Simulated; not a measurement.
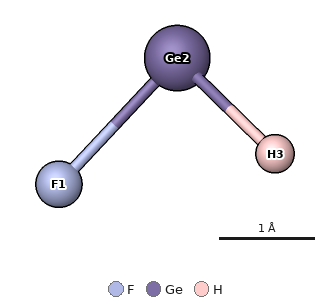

*The structure (ball-and-stick view, seen at a tilt; atoms are numbered from 1 in the order of the input). Sticks mark near contacts.*

**Run report: GeHF, single-point calculation**

System: GeHF.
Method: r2SCAN/aug-cc-pVDZ, RKS, dispersion rVV10.

**Log**
```
Functional definition: r2SCAN+rVV10
  name "r2SCAN+rVV10"
  parameter k0 = 0.174
  parameter k1 = 0.065
  parameter a1 = 4.9479
  exchange = r2scan_x(k0 = k0, k1 = k1, a1 = a1)
  correlation = r2scan_c + rvv10(11.95, 0.0093)
958 factors; their error is unknown
mean field evaluation 1: about -59244.8810 eV, gradient 3.8e1 eV
mean field evaluation 2: about -59197.1742 eV, gradient 1.6e2 eV
mean field evaluation 4: about -59247.4227 eV, gradient 4.8e0 eV
mean field evaluation 8: about -59247.4806 eV, gradient 6.6e-2 eV
mean field -59247.48060623 eV, -2177.3047528941 hartree, gradient 4.6e-5 eV, S^2 0.000000; 0 other end points of the search recorded, 0 dependent functions left out
reference -59247.48062560 eV, -2177.3047536059 hartree; 21, 21 occupied and 83, 83 virtual orbitals, 958 factors
Total energy: -59247.48062560 eV, -2177.3047536059 hartree
```

This output came from the following input.

**Input file**
```yaml
crystal:
  periodic: [false, false, false]
  atoms:
    - {symbol: F, position_ang: [1.942140, 0.332330, -0.080300]}
    - {symbol: Ge, position_ang: [0.538600, 0.883660, 0.954900]}
    - {symbol: H, position_ang: [0.333210, -0.681730, 1.609130]}
basis:
  gaussian:
    orbitals: aug-cc-pVDZ
    ghost_atoms: [{symbol: Cl, position_ang: [-0.872540, -0.412060, -0.550500]}, {symbol: H, position_ang: [-1.543150, -0.046580, -1.581710]}]
hamiltonian:
  xc: {name: r2SCAN}
  dispersion: rvv10
```

Command:
```bash
dft run run.yaml --threads 1 --pin off --max-ram 2610MiB --events-out events.jsonl --progress --plain --runs-dir runs
```

**Summary**

| quantity | value |
| --- | --- |
| outcome | converged |
| total energy | −2177.304754 hartree |
| basis functions | 104 |
| SCF solution under orbital rotations | stable |
| hardware | 1 thread of Intel Xeon @ 2.70GHz, 189 GiB of memory available, shared host |
| wall time | 6.9 s |
| peak memory | 0.16 GiB |
